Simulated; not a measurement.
# Amorphous C: valence band and core levels, part 4 of 7

Wanted: XPS lines and valence band of amorphous C, from a random start taken through short hot and cool dynamics.

DFT, PBE, plane-wave PAW, scalar-relativistic; PAW set soft_1.

So far. Step 4 (Dynamics at 1925 K): Beyond half the shortest lattice vector, 3.1 Å, g(r) counts periodic images.

## Step 5: Dynamics at 300 K

A short run with the thermostat set to 300 K, starting from rest and too brief to equilibrate, lets it settle further; the cutoff and mesh are cut down, since only a plausible structure is wanted.

Input file input.yaml:

```yaml
crystal:
  lattice:
    - [6.1281413518, 0.0, 0.0]
    - [0.0, 6.1281413518, 0.0]
    - [0.0, 0.0, 6.1281413518]
  atoms:
    - { symbol: C, position: [0.6389388259, 1.1944042205, 0.1083130746] }
    - { symbol: C, position: [1.3172631094, 0.7169949187, 0.0747398058] }
    - { symbol: C, position: [0.2725616562, 1.0642495776, 0.4636762433] }
    - { symbol: C, position: [0.6696921204, 1.0210731086, -0.0493940122] }
    - { symbol: C, position: [0.8891414193, 0.712420697, 0.0780697311] }
    - { symbol: C, position: [0.3624872358, 0.3937418452, 0.6248951247] }
    - { symbol: C, position: [0.4915916845, 0.7835607409, 0.6374988748] }
    - { symbol: C, position: [0.5001448383, 0.544331696, 0.6833616763] }
    - { symbol: C, position: [0.665770138, 0.2243569938, 0.5410293434] }
    - { symbol: C, position: [0.9729578, 0.9314149546, 0.6979518355] }
    - { symbol: C, position: [0.3140938133, 0.8883251479, -0.05031356] }
    - { symbol: C, position: [0.3012619433, 0.8429588082, 0.4890553995] }
    - { symbol: C, position: [0.7228347456, 0.4254515616, 0.6404409442] }
    - { symbol: C, position: [0.7253660905, 0.7444258246, 0.4470493003] }
    - { symbol: C, position: [1.1201417056, 1.2528577454, 0.3637013306] }
    - { symbol: C, position: [0.4521532864, 0.166690822, 0.5784472001] }
    - { symbol: C, position: [1.0775838414, 1.2688316662, -0.0687892647] }
    - { symbol: C, position: [0.981964778, 0.3543410054, 0.6972123365] }
    - { symbol: C, position: [0.5213123098, 0.604879702, 0.1365643546] }
    - { symbol: C, position: [1.1053277723, 0.6295392706, 0.186868754] }
    - { symbol: C, position: [1.0997173527, 1.0040954643, -0.070371626] }
    - { symbol: C, position: [0.4828495093, 0.9728689322, -0.2083361125] }
    - { symbol: C, position: [0.8439340902, 0.873039058, -0.084459668] }
    - { symbol: C, position: [0.8814055789, 1.138567634, 0.6115481783] }
    - { symbol: C, position: [0.7199129619, 0.7073200506, 0.2216801624] }
    - { symbol: C, position: [0.9453320402, 0.7808404892, -0.470934534] }
    - { symbol: C, position: [0.5822002339, 0.3832411545, 0.1365647961] }
    - { symbol: C, position: [1.1259381129, 0.6741879358, 0.4202914997] }
    - { symbol: C, position: [1.0795809828, 0.3598157987, 0.1522328718] }
    - { symbol: C, position: [1.1512736442, 0.4263742265, 0.5543950119] }
kpoints:
  mp_grid: { grid: [1, 1, 1] }
scf:
  occupations: { method: fermi_dirac, width: 0.1 }
  n_extra_bands: 21
hamiltonian:
  xc: pbe
  pseudopotentials: { kind: paw, paw: { folder: soft_1 } }
output:
  forces: true
basis:
  ecutwfc: 320
md:
  timestep: 1.5
  n_steps: 264
  ensemble: nvt_langevin
  temperature: 300
  seed: 0
```

Run with:

```bash
$ dft run input.yaml --threads 8 --pin off --max-ram 23552MiB --backend cpu --events-out ev --progress --plain --runs-dir out
```

Numbers of over 12 decimals in the logs are rounded to 6 here.

The log of the run:

```text
[...]
Crystal: 30 atoms, lattice volume = 230.137 Å³
Basis set: ecut = 320 eV, 2945 PW (Γ), exchange–correlation on 72×72×72 points (8 copies of the dense FFT grid, shifted against one another)
Bands: 81, of which v1, the nominal top of the filled ones, is band 60 counted from 1 (59 counted from 0)
Symmetry: 1 space group operations
k-points: 1
[...]
SCF iter   1: F=—  HF=-7510.203917 eV  |F-HF|=—  |Δ(HF+E_count)|=         —  Δρ=1.27e-1  dr2=3.27e1  ethr=3.10e-3  ⟨swp⟩=6.0  Hψ=357  notcnv=0  defer=1
[...]
SCF iter   9: F=-7497.725407 eV  HF=-7497.725407 eV  |F-HF|=6.12e-9  |Δ(HF+E_count)|=   1.41e-7  Δρ=1.61e-6  dr2=7.17e-9  ethr=2.50e-11  ⟨swp⟩=5.0  Hψ=275  notcnv=0
SCF 1 converged in 9 iterations: F = -7497.725407 eV  dr2 = 7.17e-9
[...]
md step     0: t =     0.00 fs  T =     0.0 K  F+E_penalty+E_count = -7497.72540676 eV  E_kin = 0.000000 eV  (9 SCF iters)
[...]
SCF iter   6: F=-7498.120696 eV  HF=-7498.120696 eV  |F-HF|=2.04e-9  |Δ(HF+E_count)|=   1.98e-8  Δρ=9.77e-7  dr2=3.08e-9  ethr=2.50e-11  ⟨swp⟩=4.0  Hψ=249  notcnv=0
SCF 2 converged in 6 iterations: F = -7498.120696 eV  dr2 = 3.08e-9
[...]
md step     1: t =     1.50 fs  T =   105.8 K  F+E_penalty+E_count = -7498.12069556 eV  E_kin = 0.410259 eV  (6 SCF iters)
[...]
SCF iter   6: F=-7499.089142 eV  HF=-7499.089142 eV  |F-HF|=1.46e-8  |Δ(HF+E_count)|=   1.45e-7  Δρ=2.59e-6  dr2=2.00e-8  ethr=2.50e-11  ⟨swp⟩=5.0  Hψ=299  notcnv=0
SCF 3 converged in 6 iterations: F = -7499.089142 eV  dr2 = 2.00e-8
[...]
md step     2: t =     3.00 fs  T =   334.4 K  F+E_penalty+E_count = -7499.08914154 eV  E_kin = 1.296930 eV  (6 SCF iters)
[... from here on, the SCF cycles and remarks between the steps are left out ...]
md step     3: t =     4.50 fs  T =   609.9 K  F+E_penalty+E_count = -7500.20613160 eV  E_kin = 2.364961 eV  (7 SCF iters)
md step     4: t =     6.00 fs  T =   827.0 K  F+E_penalty+E_count = -7501.11486747 eV  E_kin = 3.206796 eV  (7 SCF iters)
md step     5: t =     7.50 fs  T =   954.4 K  F+E_penalty+E_count = -7501.63824239 eV  E_kin = 3.700815 eV  (5 SCF iters)
md step     6: t =     9.00 fs  T =   956.3 K  F+E_penalty+E_count = -7501.79179166 eV  E_kin = 3.708185 eV  (5 SCF iters)
md step     7: t =    10.50 fs  T =   920.0 K  F+E_penalty+E_count = -7501.72926333 eV  E_kin = 3.567770 eV  (5 SCF iters)
md step     8: t =    12.00 fs  T =   853.0 K  F+E_penalty+E_count = -7501.59994067 eV  E_kin = 3.307761 eV  (5 SCF iters)
md step     9: t =    13.50 fs  T =   827.3 K  F+E_penalty+E_count = -7501.46437767 eV  E_kin = 3.208228 eV  (5 SCF iters)
md step    10: t =    15.00 fs  T =   752.5 K  F+E_penalty+E_count = -7501.32073641 eV  E_kin = 2.918203 eV  (7 SCF iters)
md step    11: t =    16.50 fs  T =   645.8 K  F+E_penalty+E_count = -7501.19393233 eV  E_kin = 2.504216 eV  (6 SCF iters)
md step    12: t =    18.00 fs  T =   642.1 K  F+E_penalty+E_count = -7501.16785611 eV  E_kin = 2.490074 eV  (6 SCF iters)
md step    13: t =    19.50 fs  T =   638.4 K  F+E_penalty+E_count = -7501.23966868 eV  E_kin = 2.475610 eV  (5 SCF iters)
md step    14: t =    21.00 fs  T =   666.7 K  F+E_penalty+E_count = -7501.31889841 eV  E_kin = 2.585186 eV  (5 SCF iters)
md step    15: t =    22.50 fs  T =   666.6 K  F+E_penalty+E_count = -7501.38794391 eV  E_kin = 2.584897 eV  (5 SCF iters)
md step    16: t =    24.00 fs  T =   675.8 K  F+E_penalty+E_count = -7501.49384222 eV  E_kin = 2.620556 eV  (5 SCF iters)
md step    17: t =    25.50 fs  T =   715.9 K  F+E_penalty+E_count = -7501.62775340 eV  E_kin = 2.776104 eV  (5 SCF iters)
md step    18: t =    27.00 fs  T =   744.9 K  F+E_penalty+E_count = -7501.73285031 eV  E_kin = 2.888593 eV  (5 SCF iters)
md step    19: t =    28.50 fs  T =   724.2 K  F+E_penalty+E_count = -7501.74414005 eV  E_kin = 2.808473 eV  (5 SCF iters)
md step    20: t =    30.00 fs  T =   652.0 K  F+E_penalty+E_count = -7501.64118387 eV  E_kin = 2.528368 eV  (7 SCF iters)
md step    21: t =    31.50 fs  T =   602.9 K  F+E_penalty+E_count = -7501.47802218 eV  E_kin = 2.338028 eV  (5 SCF iters)
md step    22: t =    33.00 fs  T =   542.7 K  F+E_penalty+E_count = -7501.32485055 eV  E_kin = 2.104440 eV  (6 SCF iters)
md step    23: t =    34.50 fs  T =   507.3 K  F+E_penalty+E_count = -7501.27409664 eV  E_kin = 1.967263 eV  (6 SCF iters)
md step    24: t =    36.00 fs  T =   536.6 K  F+E_penalty+E_count = -7501.36294939 eV  E_kin = 2.081001 eV  (5 SCF iters)
md step    25: t =    37.50 fs  T =   555.9 K  F+E_penalty+E_count = -7501.50198233 eV  E_kin = 2.155488 eV  (5 SCF iters)
md step    26: t =    39.00 fs  T =   546.2 K  F+E_penalty+E_count = -7501.57772400 eV  E_kin = 2.118173 eV  (6 SCF iters)
md step    27: t =    40.50 fs  T =   520.2 K  F+E_penalty+E_count = -7501.54930655 eV  E_kin = 2.017157 eV  (7 SCF iters)
md step    28: t =    42.00 fs  T =   483.0 K  F+E_penalty+E_count = -7501.47996730 eV  E_kin = 1.872883 eV  (7 SCF iters)
md step    29: t =    43.50 fs  T =   470.6 K  F+E_penalty+E_count = -7501.47890986 eV  E_kin = 1.824918 eV  (7 SCF iters)
md step    30: t =    45.00 fs  T =   481.3 K  F+E_penalty+E_count = -7501.56895636 eV  E_kin = 1.866266 eV  (8 SCF iters)
md step    31: t =    46.50 fs  T =   505.8 K  F+E_penalty+E_count = -7501.68782515 eV  E_kin = 1.961350 eV  (7 SCF iters)
md step    32: t =    48.00 fs  T =   530.0 K  F+E_penalty+E_count = -7501.77999635 eV  E_kin = 2.055288 eV  (6 SCF iters)
md step    33: t =    49.50 fs  T =   551.4 K  F+E_penalty+E_count = -7501.84888883 eV  E_kin = 2.138197 eV  (7 SCF iters)
md step    34: t =    51.00 fs  T =   558.8 K  F+E_penalty+E_count = -7501.91458557 eV  E_kin = 2.166844 eV  (7 SCF iters)
md step    35: t =    52.50 fs  T =   584.1 K  F+E_penalty+E_count = -7501.96358600 eV  E_kin = 2.264888 eV  (6 SCF iters)
md step    36: t =    54.00 fs  T =   573.1 K  F+E_penalty+E_count = -7501.94152657 eV  E_kin = 2.222319 eV  (6 SCF iters)
md step    37: t =    55.50 fs  T =   553.1 K  F+E_penalty+E_count = -7501.83258245 eV  E_kin = 2.144792 eV  (6 SCF iters)
md step    38: t =    57.00 fs  T =   513.8 K  F+E_penalty+E_count = -7501.70448263 eV  E_kin = 1.992500 eV  (5 SCF iters)
md step    39: t =    58.50 fs  T =   483.1 K  F+E_penalty+E_count = -7501.63257678 eV  E_kin = 1.873339 eV  (5 SCF iters)
[...]
md step    74: t =   111.00 fs  T =   409.6 K  F+E_penalty+E_count = -7502.21905278 eV  E_kin = 1.588316 eV  (5 SCF iters)
md step    75: t =   112.50 fs  T =   406.5 K  F+E_penalty+E_count = -7502.18747864 eV  E_kin = 1.576300 eV  (5 SCF iters)
md step    76: t =   114.00 fs  T =   410.7 K  F+E_penalty+E_count = -7502.15953894 eV  E_kin = 1.592466 eV  (5 SCF iters)
md step    77: t =   115.50 fs  T =   411.9 K  F+E_penalty+E_count = -7502.16870457 eV  E_kin = 1.597372 eV  (5 SCF iters)
md step    78: t =   117.00 fs  T =   418.6 K  F+E_penalty+E_count = -7502.19804885 eV  E_kin = 1.623302 eV  (5 SCF iters)
md step    79: t =   118.50 fs  T =   408.5 K  F+E_penalty+E_count = -7502.22432717 eV  E_kin = 1.584225 eV  (5 SCF iters)
md step    80: t =   120.00 fs  T =   418.8 K  F+E_penalty+E_count = -7502.24459152 eV  E_kin = 1.623965 eV  (7 SCF iters)
md step    81: t =   121.50 fs  T =   414.9 K  F+E_penalty+E_count = -7502.25245248 eV  E_kin = 1.609013 eV  (5 SCF iters)
md step    82: t =   123.00 fs  T =   391.8 K  F+E_penalty+E_count = -7502.26526827 eV  E_kin = 1.519490 eV  (6 SCF iters)
md step    83: t =   124.50 fs  T =   364.6 K  F+E_penalty+E_count = -7502.27073578 eV  E_kin = 1.413724 eV  (5 SCF iters)
md step    84: t =   126.00 fs  T =   351.7 K  F+E_penalty+E_count = -7502.23625642 eV  E_kin = 1.363703 eV  (5 SCF iters)
SCF iter   1: F=—  HF=-7502.163646 eV  |F-HF|=—  |Δ(HF+E_count)|=         —  Δρ=6.48e-4  dr2=7.84e-4  ethr=6.19e-6  ⟨swp⟩=4.0  Hψ=223  notcnv=0  defer=6
[...]
SCF iter   5: F=-7502.163280 eV  HF=-7502.163280 eV  |F-HF|=4.02e-9  |Δ(HF+E_count)|=   7.12e-8  Δρ=1.78e-6  dr2=1.01e-8  ethr=2.50e-11  ⟨swp⟩=5.0  Hψ=258  notcnv=0
SCF 86 converged in 5 iterations: F = -7502.163280 eV  dr2 = 1.01e-8
[...]
md step    85: t =   127.50 fs  T =   329.1 K  F+E_penalty+E_count = -7502.16327972 eV  E_kin = 1.276173 eV  (5 SCF iters)
SCF iter   1: F=—  HF=-7502.114785 eV  |F-HF|=—  |Δ(HF+E_count)|=         —  Δρ=7.45e-4  dr2=1.20e-3  ethr=6.53e-6  ⟨swp⟩=5.0  Hψ=244  notcnv=0  defer=6
```

It took 53 s on 8 threads of Arm Neoverse V2, shared host; peak memory 0.3 GiB.

The trajectory, sampled:

| time (fs) | T (K) | potential (meV/atom) |
| --- | --- | --- |
| 0.0 | 0 | 0.0 |
| 27.0 | 745 | -133.6 |
| 52.5 | 584 | -141.3 |
| 79.5 | 474 | -132.7 |
| 105.0 | 488 | -154.1 |
| 132.0 | 331 | -152.0 |
| 159.0 | 367 | -171.7 |
| 184.5 | 279 | -163.4 |
| 211.5 | 304 | -177.5 |
| 237.0 | 288 | -179.7 |
| 264.0 | 272 | -172.2 |
| 291.0 | 301 | -168.0 |
| 316.5 | 343 | -171.4 |
| 343.5 | 322 | -167.0 |
| 369.0 | 399 | -180.5 |
| 396.0 | 329 | -171.7 |

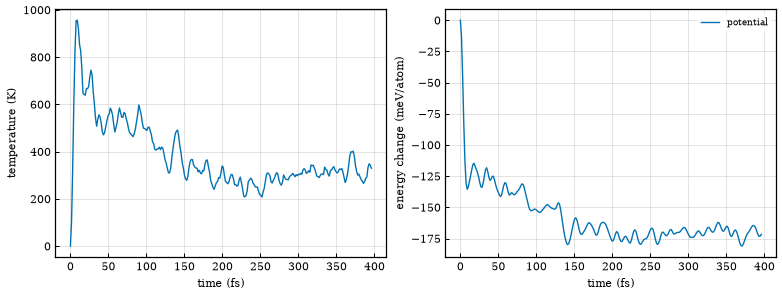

Temperature and energies against time.

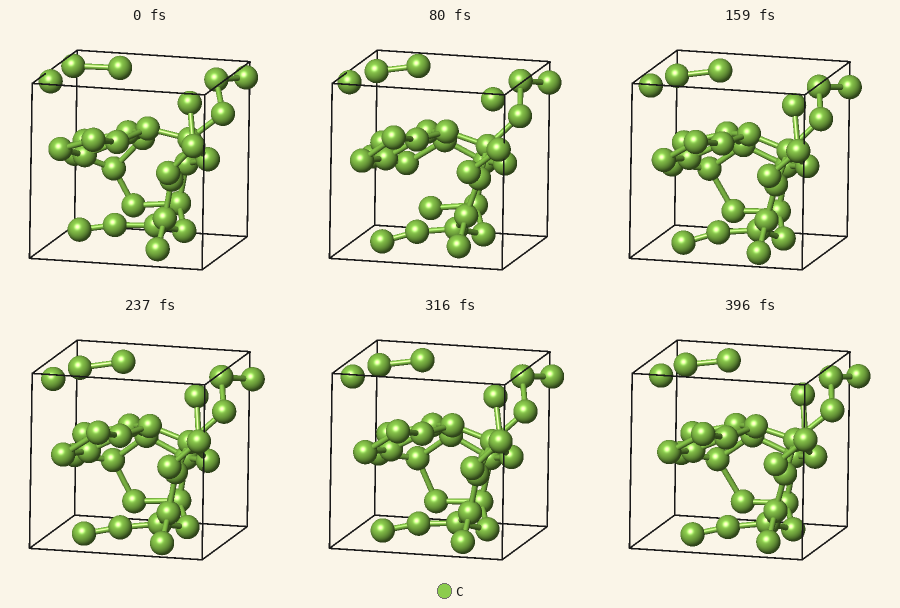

6 frames of the run. Bonds to atoms that aren't drawn are left out.

Mean square displacement at the end: C 0.037 Å².

Positions (Å) and forces (eV/Å) at 396.0 fs:

```xyz
30
Lattice="6.128 0.000 0.000 0.000 6.128 0.000 0.000 0.000 6.128" Properties=species:S:1:pos:R:3:forces:R:3 pbc="T T T"
C     3.975    7.802    0.191   -0.256    1.583    1.416
C     8.177    4.743    0.204    0.945    2.739   -0.854
C     2.088    6.871    2.624   -0.671    0.307   -0.027
C     4.231    6.666   -0.402    1.972   -2.293   -0.975
C     5.694    4.810    0.459   -1.715    0.209    0.311
C     2.546    2.786    3.824    0.943    0.455    0.138
C     3.402    5.113    3.621    0.162    3.029   -1.143
C     3.499    3.739    4.021    0.201   -2.138   -0.007
C     4.528    1.793    3.233   -0.613    0.670    0.345
C     6.169    6.188    4.217   -0.906   -0.568   -0.164
C     2.068    5.999   -0.514   -0.338   -3.720    1.875
C     2.137    5.503    2.815   -0.091   -0.754   -0.647
C     4.791    3.021    3.830   -0.512   -0.429    0.139
C     4.702    5.108    2.682   -1.153   -0.767    0.003
C     7.110    7.874    2.263   -0.383    0.994    0.092
C     3.077    1.382    3.546    0.748    0.206    0.179
C     6.729    8.116   -0.462   -0.132    1.057   -0.309
C     6.248    2.580    4.197    0.628    0.135    0.728
C     3.305    4.172    0.623    1.208   -1.668    0.180
C     6.940    4.169    0.850    0.226   -0.611    1.595
C     6.943    6.650   -0.670   -1.609    0.920   -1.080
C     3.221    6.365   -1.425    0.244   -0.979   -0.579
C     5.567    5.916   -0.463   -1.017    0.507   -0.182
C     5.875    7.420    3.410    1.050    0.279    0.121
C     4.519    4.742    1.323    1.187    0.611   -0.581
C     5.978    5.105   -2.871    0.989    0.858   -1.018
C     3.603    2.831    0.453   -0.326    1.715    0.600
C     7.183    4.510    2.566   -0.581   -1.017    0.618
C     6.805    2.589    0.775    0.919   -1.159   -0.103
C     7.374    3.042    3.231   -1.117   -0.173   -0.670
```

The pair distribution g(r), C–C has structure finer than the step of the table below, so its rows give means over 0.25 Å, whole bins alone (the curve runs from 0.0268 to 4.26 Å). Peaks (Å: height): 1.528: 4.22, 2.493: 2.43, 3.619: 1.46.

From the last frames. Table of pair distribution g(r), C–C by r; means over each step:

```
r (Å)  pair distribution g(r), C–C
 1.00                            0
 1.25                        0.491
 1.50                         2.77
 1.75                        0.356
 2.00                       0.0317
 2.25                        0.498
 2.50                         1.65
 2.75                         1.12
 3.00                        0.847
 3.25                        0.910
 3.50                         1.18
 3.75                         1.29
 4.00                        0.958
```

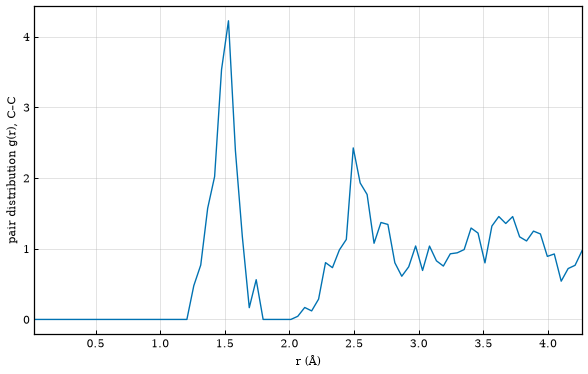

Pair distribution g(r), C–C, plotted against r.

Beyond half the shortest lattice vector, 3.1 Å, g(r) counts periodic images.

Numbers from this step:

```yaml
free_energy: -7502.8750 eV
energy_at_zero_smearing: -7502.8719 eV
smearing_term_ts: 0.006143 eV
fermi_energy: 8.970 eV
gap_by_band_count: 1.232 eV
```

(Part 4 of 7 ends here.)

[Logs are printed without paths, hosts, clocks, repeated set-up lines and the standing remarks that a program may print on its own settings, such as how far it seeks lower states.]

[Hosts, paths, dates, database ids (printed as entryN), source tags and the programs' standing remarks are cut or masked in the printed files.]

[Maps of the electrostatic potential energy from the program leave out the sawtooth potential of an applied field or a dipole correction, so their vacuum need not be flat; work functions include it.]
